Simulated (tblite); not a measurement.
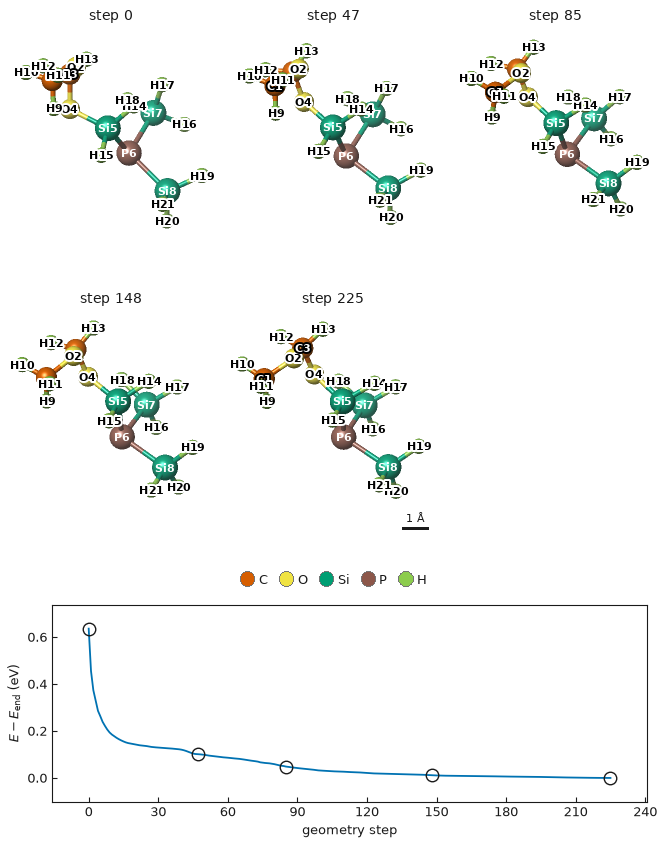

Frames of a relaxation of C₂H₁₃O₂PSi₃, marked on the history of the run. The picture is a ball-and-stick view, seen from a free direction.

The calculation used GFN2-xTB geometry optimisation, gas phase in tblite 0.8.0. 

### What happens along the run?

The atom that moves furthest after the best rigid fit is H16 (1.71 Å). Largest moves by element: H 1.71 Å, O 1.12 Å, C 0.83 Å, Si 0.64 Å, P 0.34 Å. Among the contacts that change: O4–Si5 1.706 → 1.623 Å, P6–Si8 2.184 → 2.216 Å, P6–Si7 2.200 → 2.229 Å, C1–O2 1.392 → 1.416 Å. Bond angles that change, for instance: Si5–P6–Si8 112.0° → 97.3°, O4–Si5–P6 110.7° → 100.4°, P6–Si5–H14 107.8° → 116.7°. Groups turn about O4–Si5 by about 65°, P6–Si8 by about 35°, P6–Si7 by about 35°. Over 225 geometry steps the energy falls by 0.636 eV. Cost: 2.3 s on 1 thread of Arm Neoverse V2, on a shared host. From step 0 to 47: O4 moves most (0.64 Å), energy −0.534 eV. From step 47 to 85: H16 moves most (0.80 Å), energy −0.053 eV. From step 85 to 148: H15 moves most (0.60 Å), energy −0.037 eV. From step 148 to 225: H atoms move most (0.47 Å), energy −0.011 eV.
